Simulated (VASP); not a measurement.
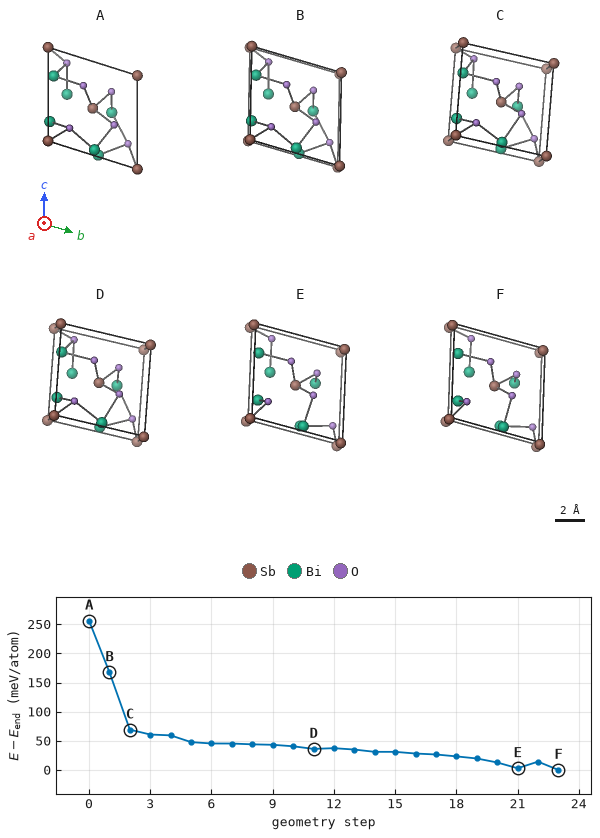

Frames of a relaxation of a crystal of Bi$_{3}$SbO$_{3}$ (a generated structure, set up in R3c), marked on the history of the run. Style: ball-and-stick. Shown: the cell of the calculation, along the a axis.

The run lets cell and atoms move.

Level of theory: VASP, Kohn-Sham DFT of a periodic cell, PBE, VASP PAW PBE potentials, recommended.

Input file:
```
PREC = Normal ; ENCUT = 520
EDIFF = 1E-4 ; ISMEAR = 0
SIGMA = 0.15 ; LREAL = Auto
LASPH = T ; NELM = 60
ALGO = Fast ; ISIF = 3
LWAVE = F ; LCHARG = F
GGA = PE ; IBRION = 2
NSW = 24 ; EDIFFG = -0.08
```

Launched with:
```bash
cat potpaw_PBE.64/Sb/POTCAR potpaw_PBE.64/Bi_d/POTCAR potpaw_PBE.64/O/POTCAR > POTCAR
mpirun -np 1 vasp_std > vasp.out
```

**What happens along the run?**

The relaxation stopped without meeting its thresholds, so the last structure isn't shown to be converged. Over 23 geometry steps the energy falls by 256 meV per atom. The largest force component goes from 1.3 to 0.35 eV/Å. The pressure goes from 0.60 to 1.79 GPa. The largest moves relative to the cell, 0.57 Å, are those of O atoms. Largest moves by element: O 0.57 Å, Bi 0.43 Å, Sb 0.20 Å. The drawn cell changes as follows: a = b = c 6.817 → 6.803 Å (−0.2 %), α 103.4° → 100.5°, β 103.4° → 100.5°, γ 103.4° → 100.5°; the volume changes by +3.8 %. Among the contacts that change: Bi–O 2.750 → 3.624 Å, O–Sb 2.274 → 2.020 Å, Bi–O 2.424 → 2.361 Å. Bond angles that change, for instance: Bi–O–Bi 83.0° → 104.4°, Sb–O–Bi 105.3° → 125.3°, O–Sb–O 102.3° → 90.7°. The space group stays R3c (No. 161). From step 0 to 1: O atoms move most (0.06 Å), volume +1.0 %, energy −88.5 meV per atom. From step 1 to 2: O atoms move most (0.18 Å), volume +1.5 %, energy −98.5 meV per atom. From step 2 to 11: O atoms move most (0.13 Å), volume −2.8 %, energy −33.0 meV per atom. From step 11 to 21: O atoms move most (0.28 Å), volume +4.3 %, energy −33.2 meV per atom. From step 21 to 23: Bi atoms move most (0.06 Å), energy −2.9 meV per atom.

| step | E − E(0), meV/atom | largest force component, eV/Å | pressure, GPa | volume, Å³/atom |
| --- | --- | --- | --- | --- |
| 0 | 0.00 | 1.2763 | 0.60 | 20.420 |
| 1 | -88.50 | 1.0832 | -0.66 | 20.620 |
| 2 | -187.03 | 1.4188 | 0.48 | 20.922 |
| 3 | -195.40 | 0.6457 | -0.71 | 20.879 |
| 4 | -196.83 | 0.8140 | -0.47 | 20.894 |
| 5 | -208.42 | 0.2644 | -0.59 | 20.658 |
| 6 | -210.76 | 0.2078 | -0.62 | 20.525 |
| 7 | -210.85 | 0.3093 | -0.62 | 20.478 |
| 8 | -212.22 | 0.1515 | 2.26 | 19.987 |
| 9 | -213.00 | 0.1528 | 1.29 | 20.162 |
| 10 | -215.55 | 0.0861 | 1.34 | 20.208 |
| 11 | -220.06 | 0.1654 | 1.41 | 20.327 |
| 12 | -218.82 | 0.4765 | 2.01 | 20.559 |
| 13 | -221.16 | 0.2769 | 1.64 | 20.412 |
| 14 | -225.10 | 0.2978 | -0.72 | 21.014 |
| 15 | -225.10 | 0.2982 | -0.68 | 20.992 |
| 16 | -228.00 | 0.1820 | -0.40 | 21.065 |
| 17 | -229.62 | 0.2698 | -0.12 | 21.158 |
| 18 | -232.89 | 0.2348 | 0.01 | 21.166 |
| 19 | -236.49 | 0.2085 | 0.05 | 21.175 |
| 20 | -243.34 | 0.2663 | 0.42 | 21.189 |
| 21 | -253.24 | 0.3292 | 1.22 | 21.203 |
| 22 | -241.92 | 0.9727 | 2.64 | 21.169 |
| 23 | -256.16 | 0.3504 | 1.79 | 21.202 |

The PBE cell relaxation behind this (14 atoms in its input) lasted 9.9 min of wall time on one MPI rank of Intel Xeon Platinum 8488C (Sapphire Rapids). The host was shared with other jobs.
